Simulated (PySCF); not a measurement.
**C$_{5}$H$_{8}$Cl (SMILES C=C[CH+]CCCl) (charge +1): density, localisation and related maps**

The calculation's input:

```
{"job": {"kind": "nmr", "xc": "PBE0", "basis": "pcSseg-1", "pop": false}, "charge": 1, "multiplicity": 1}
C      2.421000     0.578200    -0.138100
C      1.383600    -0.300800    -0.231100
C      0.028500     0.041000    -0.051000
C     -1.000300    -0.899100    -0.259800
C     -2.301700    -0.697700     0.423100
Cl    -2.121000    -1.486300     2.074800
H      3.402900     0.244500    -0.209600
H      2.325900     1.631000     0.047600
H      1.628800    -1.319900    -0.473100
H     -0.112600     1.099200     0.131300
H     -1.226100    -0.859100    -1.326800
H     -0.634000    -1.928500    -0.127900
H     -2.551800     0.350200     0.523100
H     -3.171100    -1.256500     0.042000
```

Command:

```sh
OMP_NUM_THREADS=1 python probes_run.py task.json out
```

Geometry: GFN2-xTB, MD frame at 250 fs, 200 K.

Theory: PBE0/pcSseg-1, SCF density, gas phase, non-relativistic (PySCF).

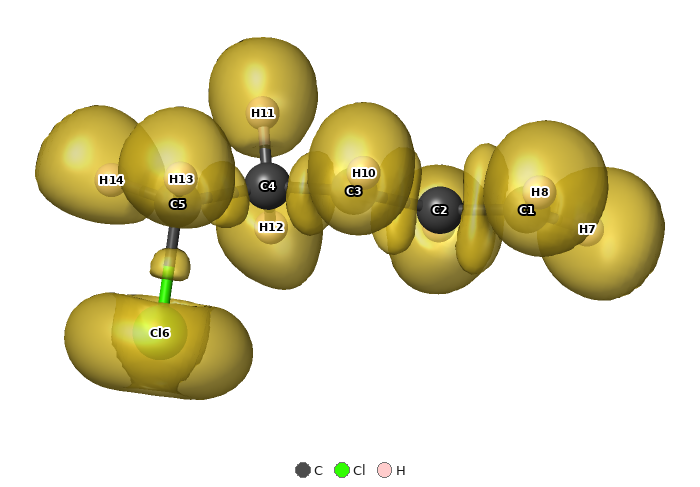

Figure 1. Isosurface of the electron localisation function at 0.8 (yellow), seen from one side. Only the valence region is drawn (cores and ρ < 0.01 e/Å³ removed).

Describe the localisation domains.

Answer. The surface consists of four regions between bonded C–C atoms (shared pairs), one region between bonded C–Cl atoms (shared pairs), eight regions around hydrogen nuclei and one region wrapped around Cl (its lone pairs, merged into a ring or cap). Along the contacts the grid gives the following. C–C (1.36 Å): the ELF peaks at about 0.95 between the atoms; a covalent bond. C–Cl (1.84 Å): the ELF peaks at about 0.90 between the atoms, as expected for localised, covalent bonding.

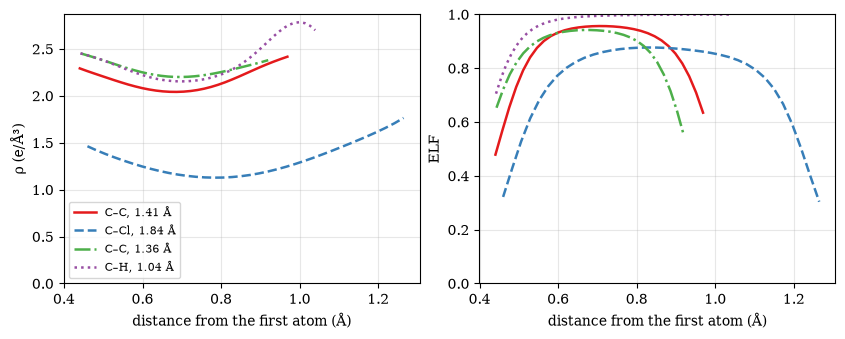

Figure 2. Total electron density and electron localisation function along straight lines between neighbouring atoms. The curves leave out the atomic cores.

Compare the contacts.

Answer. C–C (1.41 Å): ρ is about 2 e/Å³ halfway; the ELF peaks at about 0.95 between the atoms: localised, covalent bonding.
C–Cl (1.84 Å): ρ is about 1.2 e/Å³ halfway; the ELF peaks at about 0.90 between the atoms; localised, covalent bonding.
C–C (1.36 Å): the density is about 2.2 e/Å³ at the midpoint; the ELF peaks at about 0.95 between the atoms: localised, covalent bonding.
C–H (1.04 Å): ρ is about 2.3 e/Å³ halfway; the ELF climbs to about 1 towards the hydrogen, as it does in any bond to H; an ordinary covalent bond to hydrogen.

Timing: the PBE0/pcSseg-1 NMR shielding run behind this (14 atoms in its input) took 19 s on one thread of Arm Neoverse V1, with a peak memory of 0.7 GiB. The host was shared, so the time is rough.
